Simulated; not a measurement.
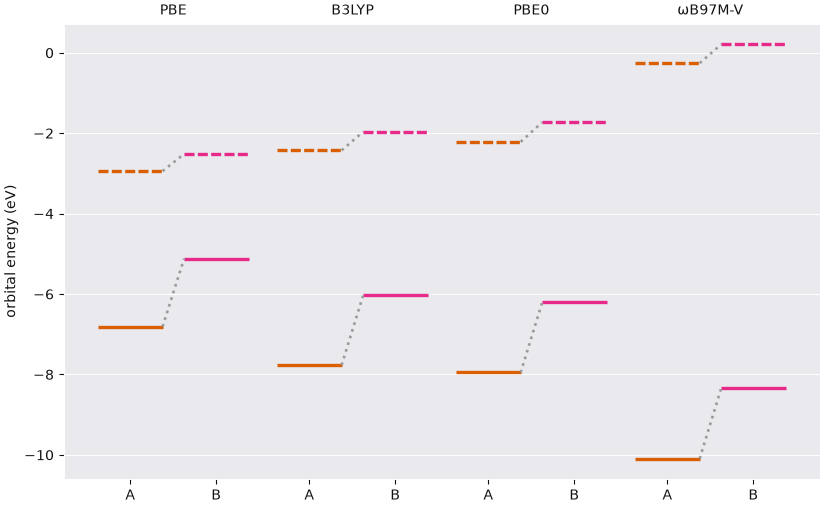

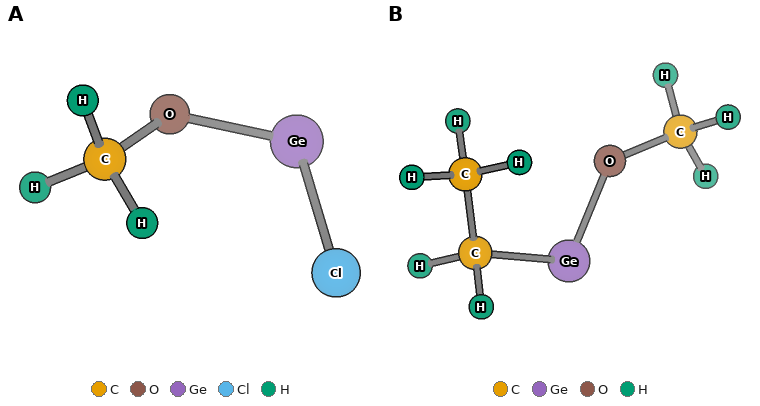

One change: A, CH₃ClGeO (SMILES C[O][Ge][Cl]), becomes B, C₃H₈GeO (SMILES C[CH2][Ge][O]C). Cl on Ge is replaced by C₂H₅. HOMO (solid) and LUMO (dashed) computed in def2-TZVPP at PBE0-D4/def2-TZVP geometries, both minima by their frequencies, gas phase. Empty levels above zero depend strongly on the basis.

### What does the change do to HOMO and LUMO?

PBE: the HOMO rises by 1.69 eV, the LUMO rises by 0.43 eV, and the separation goes from 3.86 to 2.61 eV. B3LYP: the HOMO rises by 1.73 eV, the LUMO rises by 0.46 eV, and the separation goes from 5.34 to 4.07 eV. PBE0: the HOMO rises by 1.74 eV, the LUMO rises by 0.49 eV, and the separation goes from 5.74 to 4.48 eV. ωB97M-V: the HOMO rises by 1.75 eV, the LUMO rises by 0.47 eV, and the separation goes from 9.83 to 8.55 eV.

### Do the functionals agree on the effect?

They agree on the direction for both levels; the HOMO shift lies between 1.69 and 1.75 eV and the LUMO shift between 0.43 and 0.49 eV, while the separations themselves differ by up to 6.0 eV between functionals.

Caveats: one conformer of each flexible molecule.
